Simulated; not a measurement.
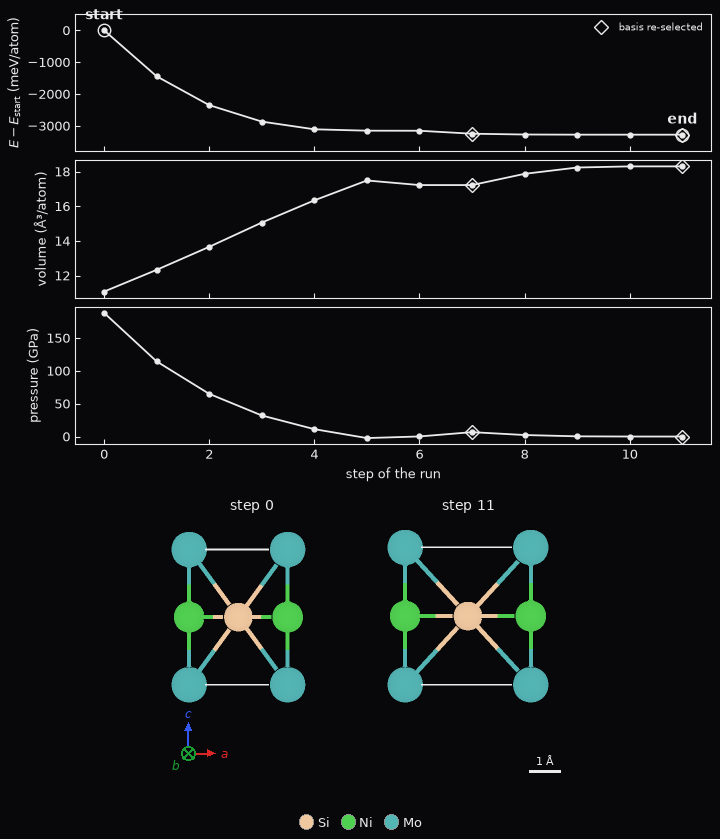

First and last geometry of a relaxation of crystalline Si3NiMo (a generated structure, set up in P6/mmm) (coarse preliminary run), with the history of the run. The picture is a ball-and-stick view of the cell of the calculation, seen along the b axis.

Method: DFT PBE, scalar-relativistic, plane waves, PAW.

Input
```yaml
crystal:
  lattice:
    - [3.77412783, 0.0, 0.0]
    - [-1.88706392, 3.26849058, 0.0]
    - [0.0, 0.0, 4.48898163]
  atoms:
    - { symbol: Si, position: [0.5, 0.0, 0.5] }
    - { symbol: Si, position: [0.0, 0.5, 0.5] }
    - { symbol: Si, position: [0.5, 0.5, 0.5] }
    - { symbol: Ni, position: [0.0, 0.0, 0.5], spin: 2.0 }
    - { symbol: Mo, position: [0.0, 0.0, 0.0] }
basis:
  ecutwfc: 420
kpoints:
  mp_grid: { grid: [6, 6, 4] }
hamiltonian:
  xc: pbe
scf:
  occupations: { method: gaussian, width: 0.1 }
  lower_state_search: "off"
output:
  forces: true
  stress: true
  eigenvalues: true
  populations: true
magnetization:
  spin_polarized: true
relax:
  adjacent_minimum: "off"
  f_tol: 0.04
  max_steps: 70
  cell: { stress_tol: 0.4 }
```

Run as
```bash
dft run input.yaml --threads 1 --pin off --max-ram 2560MiB --backend cpu --events-out ev --progress --plain --runs-dir out
```

> Did the run converge, and what did it change?

It converged. The energy falls by 3277 meV per atom in 9 accepted moves (11 points after the start). All forces vanish by symmetry, so only the cell relaxes. The pressure goes from 188.21 to 0.00 GPa. The SCF was repeated twice at an unchanged geometry on a basis and grid sized afresh for the cell, which shifted the energy by 93.0 meV per atom at most. The atoms keep their places relative to the cell (all moves are under 0.005 Å). The drawn cell changes as follows: a = b 3.774 → 4.814 Å (+27.6 %), c 4.489 → 4.558 Å (+1.5 %); the volume changes by +65.2 %. Near-neighbour distances that change, for instance: Si1–Ni4 1.887 → 2.407 Å, Si1–Si2 1.887 → 2.407 Å, Si1–Mo5 2.932 → 3.315 Å, Ni4–Mo5 2.244 → 2.279 Å. The space group stays P6/mmm (No. 191). The program noted that the starting moments weren't kept. The run may lie on a higher electronic state than the lowest, so the end point isn't shown to be the ground-state structure. Cost: 120 s on 1 thread of Arm Neoverse V1, on a shared host, peak memory 0.43 GiB.

```csv
step,"E − E(0), meV/atom","pressure, GPa","volume, Å³/atom",note
0,0.00,188.21,11.075,
1,-1443.66,114.33,12.329,
2,-2349.05,64.94,13.658,
3,-2865.84,32.07,15.057,
4,-3107.89,11.22,16.339,
5,-3151.40,-2.33,17.487,
6,-3153.37,0.13,17.221,
7,-3246.40,6.69,17.221,"same geometry, new basis"
8,-3271.49,2.31,17.870,
9,-3276.36,0.32,18.234,
10,-3276.55,0.02,18.300,
11,-3276.82,0.00,18.300,"same geometry, new basis"
```
